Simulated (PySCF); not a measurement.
# C₄H₄FNSe (SMILES C[Se]/C(F)=C/C#N): what the fields show

Input

```
{"job": {"kind": "uv", "xc": "PBE0", "basis": "def2-SVPD", "nstates": 6, "ntriplets": 2}, "charge": 0, "multiplicity": 1}
C     -2.294949     0.518653     0.336217
Se    -1.232526    -0.983846    -0.315429
C      0.484656    -0.215361    -0.116040
F      0.463144     1.026031     0.371542
C      1.634094    -0.833537    -0.424724
C      2.894059    -0.238471    -0.266430
N      3.930371     0.238007    -0.142426
H     -2.016701     0.736860     1.364163
H     -3.335894     0.210443     0.284055
H     -2.124674     1.383832    -0.299728
H      1.603844    -1.839940    -0.817164
```

Command:

```sh
OMP_NUM_THREADS=1 python probes_run.py task.json out
```

Geometry: GFN2-xTB.

Method: PBE0/def2-SVPD, SCF density, gas phase in PySCF 2.14.0.

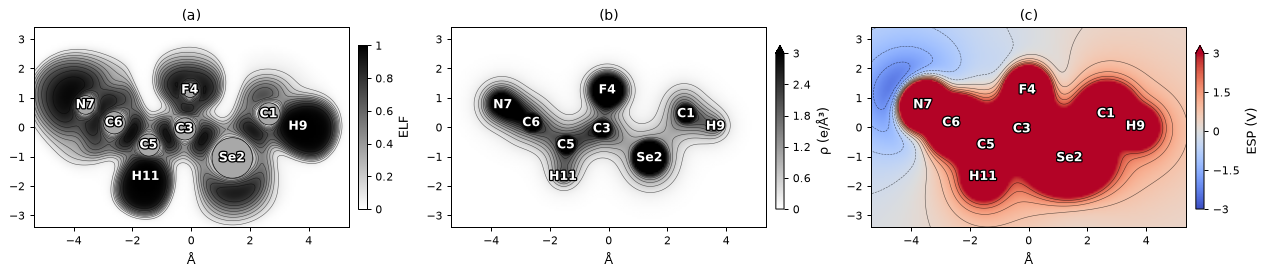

Figure 1. (a) ELF; (b) electron density; (c) electrostatic potential on the plane of atoms C1, Se2 and C3. Grey discs cover the atomic cores in the ELF map.

**Interpret the plot.**

Atoms in the plane: C, Se, F, N and H. C–N (1.15 Å): ρ is about 3.6 e/Å³ halfway; the ELF peaks at about 0.85 between the atoms: a multiple bond. C–F (1.33 Å): the density is about 2.3 e/Å³ at the midpoint; the ELF peaks at about 0.85 between the atoms, as expected for a polar covalent bond. C–C (1.34 Å): the density is about 2.3 e/Å³ at the midpoint; the ELF peaks at about 0.95 between the atoms (a short, multiple covalent bond). C–Se (1.89 Å): ρ is about 1.1 e/Å³ halfway; the ELF peaks at about 0.95 between the atoms (a shared electron pair). C–H (1.08 Å): ρ is about 2 e/Å³ halfway; the ELF climbs to about 1 towards the hydrogen, as it does in any bond to H (an ordinary covalent bond to hydrogen). The ELF also peaks beside Se2 and N7, away from the bonds: lone-pair regions. In this plane, outside the dense part of the molecule, the potential is most negative (−2.3 V) near N7.

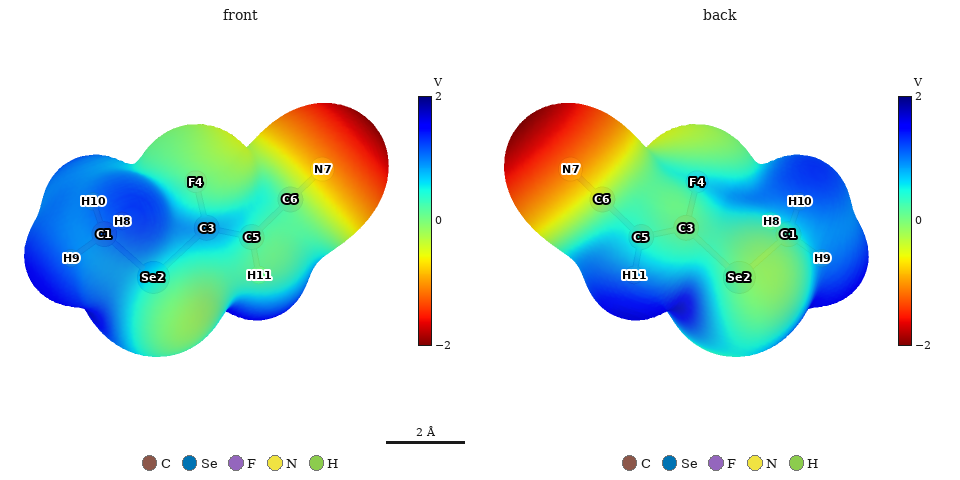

Figure 2. The electrostatic potential painted on the density surface at 0.002 e/bohr³, seen from the front and from behind; red is negative and blue positive.

**Describe the electrostatic potential map.**

The most negative region (about −2.0 V) lies over N7, the most positive (about +1.7 V) over C1, Se2 and H11. N7 is a likely acceptor of a hydrogen bond.

The TDDFT PBE0/def2-SVPD run behind this (11 atoms in its input) took 96 s of wall time on one thread (processor not recorded).
